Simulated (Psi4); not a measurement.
# Single-point calculation of C$_{3}$H$_{3}$

The run: single-point calculation of C$_{3}$H$_{3}$, multiplicity 2, SMILES [CH]1C=C1. Method and program: PBE/6-31G*, UKS (Psi4 1.11).

The geometry comes from this level: PBE0-D4/def2-TZVP.

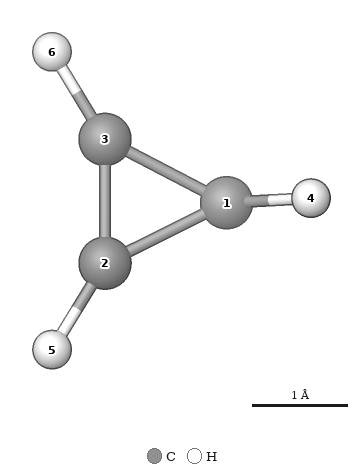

Figure 1. The structure as given in the input (ball-and-stick view, seen on its broad side; atoms are numbered from 1 in the order of the input). Bond lengths as drawn: C–C 1.31 to 1.45 Å and C–H 1.08 to 1.09 Å.

Input (input.dat):
```
memory 1600 MB

molecule molecule1 {
  0 2
  C     -0.672510    -0.511460    -0.389220
  C      0.569550     0.236690    -0.449260
  C      0.154530    -0.120620     0.737460
  H     -1.684210    -0.200530    -0.649440
  H      1.315420     0.727680    -1.051860
  H      0.317210    -0.131770     1.802310
  units angstrom
  symmetry c1
}

set globals {
  basis                6-31G*
  reference            uks
  puream               true
  scf_type             pk
  dft_radial_points    99
  dft_spherical_points 590
  maxiter              100
}

e = energy("pbe")
```

Command:
```bash
psi4 -n 1 input.dat output.dat
```

The program's output:
```
Psi4 1.11 release

   => Loading Basis Set <=

    Name: 6-31G*
    Role: ORBITAL
    Keyword: BASIS

         ---------------------------------------------------------
                                   SCF
                              UKS Reference
                        1 Threads,   1525 MiB Core
         ---------------------------------------------------------

  ==> Geometry <==

    Molecular point group: c1
    Full point group: C1

    Geometry (in Angstrom), charge = 0, multiplicity = 2:

       Center              X                  Y                   Z               Mass
    ------------   -----------------  -----------------  -----------------  -----------------
         C           -0.687036035506    -0.400085855899    -0.360764318113    12.000000000000
         C            0.555023964494     0.348064144101    -0.420804318113    12.000000000000
         C            0.140003964494    -0.009245855899     0.765915681887    12.000000000000
         H           -1.698736035506    -0.089155855899    -0.620984318113     1.007825032230
         H            1.300893964494     0.839054144101    -1.023404318113     1.007825032230
         H            0.302683964494    -0.020395855899     1.830765681887     1.007825032230

  Running in c1 symmetry.

  Rotational constants: A =      1.07323  B =      0.90073  C =      0.50373 [cm^-1]
  Rotational constants: A =  32174.56989  B =  27003.15449  C =  15101.52367 [MHz]
  Nuclear repulsion =   58.270541790479662

  Charge       = 0
  Multiplicity = 2
  Electrons    = 21
  Nalpha       = 11
  Nbeta        = 10

  ==> Algorithm <==

  SCF Algorithm Type is PK.
  DIIS enabled.
  MOM disabled.
  Fractional occupation disabled.
  Guess Type is SAD.
  Energy threshold   = 1.00e-06
  Density threshold  = 1.00e-06
  Integral threshold = 1.00e-12

  ==> Primary Basis <==

  Basis Set: 6-31G*
    Blend: 6-31G*
    Number of shells: 24
    Number of basis functions: 48
    Number of Cartesian functions: 51
    Spherical Harmonics?: true
    Max angular momentum: 2

  ==> DFT Potential <==

   => LibXC <=

    Version 7.1.2

   => Composite Functional: PBE <=

    PBE GGA Exchange-Correlation Functional

    Deriv               =              1
    GGA                 =           TRUE
    Meta                =          FALSE

    Exchange Hybrid     =          FALSE
    MP2 Hybrid          =          FALSE

   => Exchange Functionals <=

    1.0000     XC_GGA_X_PBE

   => Correlation Functionals <=

    1.0000     XC_GGA_C_PBE

   => LibXC Density Thresholds  <==

    XC_GGA_C_PBE:  1.00E-12
    XC_GGA_X_PBE:  1.00E-15

   => Molecular Quadrature <=

    Radial Scheme          =       TREUTLER
    Pruning Scheme         =           NONE
    Nuclear Scheme         =       TREUTLER

    Blocking Scheme        =         OCTREE
    BS radius alpha        =              1
    Pruning alpha          =              1
    Radial Points          =             99
    Spherical Points       =            590
    Total Points           =         331595
    Total Blocks           =           2456
    Max Points             =            256
    Max Functions          =             48
    Weights Tolerance      =       1.00E-15

  ==> Integral Setup <==

  Using in-core PK algorithm.
   Calculation information:
      Number of atoms:                   6
      Number of AO shells:              24
      Number of primitives:             57
      Number of atomic orbitals:        51
      Number of basis functions:        48

      Integral cutoff                 1.00e-12
      Number of threads:                 1

  Performing in-core PK
  Using 1384152 doubles for integral storage.
  We computed 45149 shell quartets total.
  Whereas there are 45150 unique shell quartets.

  ==> DiskJK: Disk-Based J/K Matrices <==

    J tasked:                  Yes
    K tasked:                   No
    wK tasked:                  No
    Memory [MiB]:              698
    Schwarz Cutoff:          1E-12

  Cached 100.0% of DFT collocation blocks in 0.436 [GiB].

  Minimum eigenvalue in the overlap matrix is 2.7114743405E-03.
  Reciprocal condition number of the overlap matrix is 5.6254354357E-04.
    Using symmetric orthogonalization.

  ==> Pre-Iterations <==

  SCF Guess: Superposition of Atomic Densities via on-the-fly atomic UHF (no occupation information).

   -------------------------
    Irrep   Nso     Nmo
   -------------------------
     A         48      48
   -------------------------
    Total      48      48
   -------------------------

  ==> Iterations <==

                        Total Energy        Delta E     RMS |[F,P]|

   @UKS iter SAD:  -115.56319277127433   -1.15563e+02   0.00000e+00
   @UKS iter   1:  -115.54192133370437    2.12714e-02   1.33784e-02 DIIS/ADIIS
   @UKS iter   2:  -115.36590648037195    1.76015e-01   1.78473e-02 DIIS/ADIIS
   @UKS iter   3:  -115.78974881725146   -4.23842e-01   8.39022e-04 DIIS/ADIIS
   @UKS iter   4:  -115.78946984357422    2.78974e-04   1.00344e-03 DIIS/ADIIS
   @UKS iter   5:  -115.79069111489767   -1.22127e-03   8.26860e-05 DIIS
   @UKS iter   6:  -115.79070008088712   -8.96599e-06   2.20595e-05 DIIS
   @UKS iter   7:  -115.79070076521415   -6.84327e-07   7.78246e-06 DIIS
   @UKS iter   8:  -115.79070083256478   -6.73506e-08   4.52159e-06 DIIS
   @UKS iter   9:  -115.79070084742918   -1.48644e-08   3.08008e-06 DIIS
   @UKS iter  10:  -115.79070085969886   -1.22697e-08   2.91404e-07 DIIS
  Energy and wave function converged.

  ==> Post-Iterations <==

   Electrons on quadrature grid:
      Nalpha   =   11.0000000223 ; deviation = 2.234e-08
      Nbeta    =   10.0000000190 ; deviation = 1.897e-08
      Ntotal   =   21.0000000413 ; deviation = 4.131e-08

   @Spin Contamination Metric:   1.923426504E-03
   @S^2 Expected:                7.500000000E-01
   @S^2 Observed:                7.519234265E-01
   @S   Expected:                5.000000000E-01
   @S   Observed:                5.000000000E-01

    Orbital Energies [Eh]
    ---------------------

    Alpha Occupied:

       1A     -9.919590     2A     -9.918851     3A     -9.898374
       4A     -0.813119     5A     -0.521382     6A     -0.518154
       7A     -0.453144     8A     -0.345017     9A     -0.292442
      10A     -0.270492    11A     -0.114705

    Alpha Virtual:

      12A     -0.038034    13A      0.096813    14A      0.101002
      15A      0.132481    16A      0.155133    17A      0.237531
      18A      0.298947    19A      0.449882    20A      0.480584
      21A      0.520266    22A      0.534094    23A      0.542449
      24A      0.573990    25A      0.643231    26A      0.674330
      27A      0.695401    28A      0.802529    29A      0.836376
      30A      0.938137    31A      0.971736    32A      1.011313
      33A      1.225513    34A      1.335598    35A      1.450016
      36A      1.453694    37A      1.587064    38A      1.726900
      39A      1.812594    40A      1.998002    41A      2.028706
      42A      2.195170    43A      2.271341    44A      2.305442
      45A      2.342120    46A      2.527515    47A      2.746574
      48A      2.802268

    Beta Occupied:

       1A     -9.918153     2A     -9.917411     3A     -9.886929
       4A     -0.805133     5A     -0.514899     6A     -0.508675
       7A     -0.443053     8A     -0.324156     9A     -0.280656
      10A     -0.262218

    Beta Virtual:

      11A     -0.041314    12A     -0.027454    13A      0.099020
      14A      0.107155    15A      0.144223    16A      0.165316
      17A      0.253715    18A      0.303200    19A      0.454066
      20A      0.493225    21A      0.537046    22A      0.541693
      23A      0.576899    24A      0.582434    25A      0.666279
      26A      0.682527    27A      0.706198    28A      0.805197
      29A      0.855118    30A      0.944130    31A      0.976914
      32A      1.033780    33A      1.228101    34A      1.349925
      35A      1.475104    36A      1.482399    37A      1.595223
      38A      1.741277    39A      1.846976    40A      2.015694
      41A      2.057920    42A      2.220528    43A      2.281327
      44A      2.316819    45A      2.380803    46A      2.549670
      47A      2.756295    48A      2.806297

    Final Occupation by Irrep:
              A
    DOCC [    10 ]
    SOCC [     1 ]
    NA   [    11 ]
    NB   [    10 ]

  @UKS Final Energy:  -115.79070085969886

   => Energetics <=

    Nuclear Repulsion Energy =             58.2705417904796619
    One-Electron Energy =                -269.8964915017882618
    Two-Electron Energy =                 113.0172866919930215
    DFT Exchange-Correlation Energy =     -17.1820378403832699
    Empirical Dispersion Energy =           0.0000000000000000
    VV10 Nonlocal Energy =                  0.0000000000000000
    Total Energy =                       -115.7907008596988589

  UHF NO Occupations:
  HONO-2 :    9  A 1.9996870
  HONO-1 :   10  A 1.9995328
  HONO-0 :   11  A 1.0000000
  LUNO+0 :   12  A 0.0004672
  LUNO+1 :   13  A 0.0003130
  LUNO+2 :   14  A 0.0000974
  LUNO+3 :   15  A 0.0000460

Computation Completed

Properties will be evaluated at   0.000000,   0.000000,   0.000000 [a0]

Properties computed using the SCF density matrix

 Multipole Moments:

 ------------------------------------------------------------------------------------
     Multipole            Electronic (a.u.)      Nuclear  (a.u.)        Total (a.u.)
 ------------------------------------------------------------------------------------

 L = 1.  Multiply by 2.5417464519 to convert [e a0] to [Debye]
 Dipole X            :          0.3761712           -0.0892078            0.2869634
 Dipole Y            :         -0.2482898            0.6838863            0.4355965
 Dipole Z            :          0.0567886            0.1747228            0.2315114
 Magnitude           :                                                    0.5706924

 ------------------------------------------------------------------------------------

	total time  =         12 seconds =       0.20 minutes

    Psi4 run time: 0:00:11.44
```

Key numbers:

```tsv
quantity	value
outcome	converged
total energy	−115.790701 hartree
basis functions	48
⟨S²⟩	0.752
dipole moment	1.45 D
hardware	1 thread of Intel Xeon @ 2.70GHz, 189 GiB of memory available, shared host
wall time	13 s
peak memory	0.69 GiB
```
